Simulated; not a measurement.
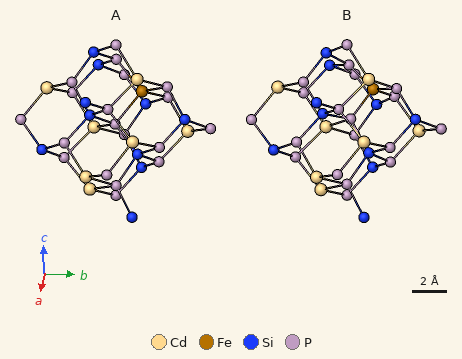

Two geometries of a defect cell of composition Cd$_{15}$FeSi$_{16}$P$_{32}$, drawn at one scale. One is the start of a relaxation, the other its converged end. The picture is a ball-and-stick view of the atoms within 5.8 Å of the atom that moves most (axes of the cell of the calculation (origin shifted)), seen from a free direction.

Method: DFT, PBEsol, PAW, plane waves. Settings: plane-wave cutoff 420 eV; k-point mesh 1 × 1 × 1; mesh shifted by (0.25, 0.25, 0.25); no spin polarisation; atoms relaxed in a fixed cell; force threshold 0.03 eV/Å; at most 80 steps.

**Which geometry has the lower energy?**

Structure B is the relaxed one. The atoms of the start lie slightly off their symmetric places, so part of the fall in energy undoes that. The energy falls by 2.117 eV per cell of the calculation in 5 geometry steps. The largest force component goes from 1.5 to 0.017 eV/Å. The largest move is that of a P atom, 0.43 Å roughly along [−1 1 1]. Largest moves by element: P 0.43 Å, Si 0.15 Å, Fe 0.13 Å, Cd 0.12 Å. The cell stays as it was. Near-neighbour distances that change, for instance: Fe–P 2.515 → 2.150 Å, Fe–P 2.574 → 2.239 Å, Fe–P 2.546 → 2.215 Å, Fe–P 2.485 → 2.207 Å. Among the angles between lasting bonds that change: P–Fe–P 119.4° → 132.2°, P–Cd–P 105.6° → 116.5°, Si–P–Si 118.0° → 107.3°. The run took 5.7 s on 1 × NVIDIA GB200 with 8 threads of Arm Neoverse-V2, peak memory 2 GiB.

Limits of the set-up: an element that often carries a moment was run without spin polarisation.
